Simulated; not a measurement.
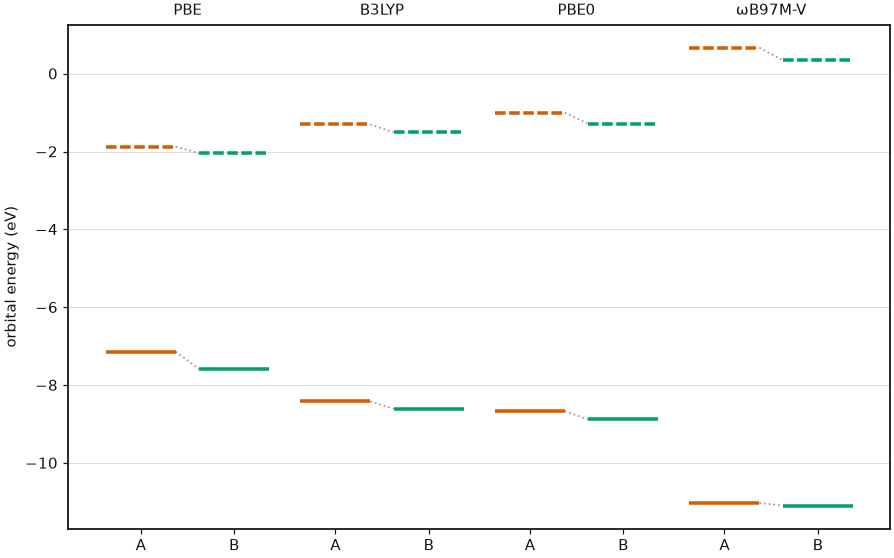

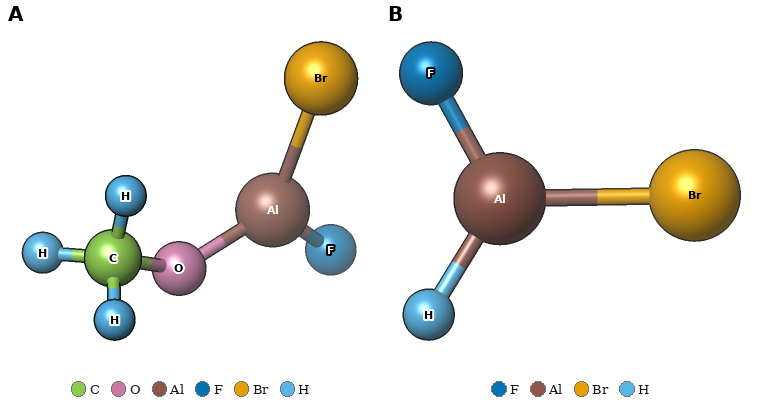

One change: A, CH₃AlBrFO (SMILES C[O][Al]([F])[Br]), becomes B, AlHBrF (SMILES [F][AlH][Br]). CH₃O (bound through O) on Al is replaced by H. HOMO (solid) and LUMO (dashed) computed in def2-TZVPP at PBE0-D4/def2-TZVP geometries, both minima by their frequencies, gas phase. Empty levels above zero depend strongly on the basis.

Q: What does the change do to HOMO and LUMO?

A: PBE: the HOMO falls by 0.45 eV, the LUMO falls by 0.17 eV, and the separation goes from 5.27 to 5.55 eV. B3LYP: the HOMO falls by 0.18 eV, the LUMO falls by 0.21 eV, and the separation goes from 7.12 to 7.10 eV. PBE0: the HOMO falls by 0.22 eV, the LUMO falls by 0.28 eV, and the separation goes from 7.66 to 7.60 eV. ωB97M-V: the HOMO falls by 0.07 eV, the LUMO falls by 0.32 eV, and the separation goes from 11.69 to 11.44 eV.

Q: Do the functionals agree on the effect?

A: They agree on the direction for both levels; the HOMO shift lies between −0.45 and −0.07 eV and the LUMO shift between −0.32 and −0.17 eV, while the separations themselves differ by up to 6.4 eV between functionals.

Note: one conformer of each flexible molecule.
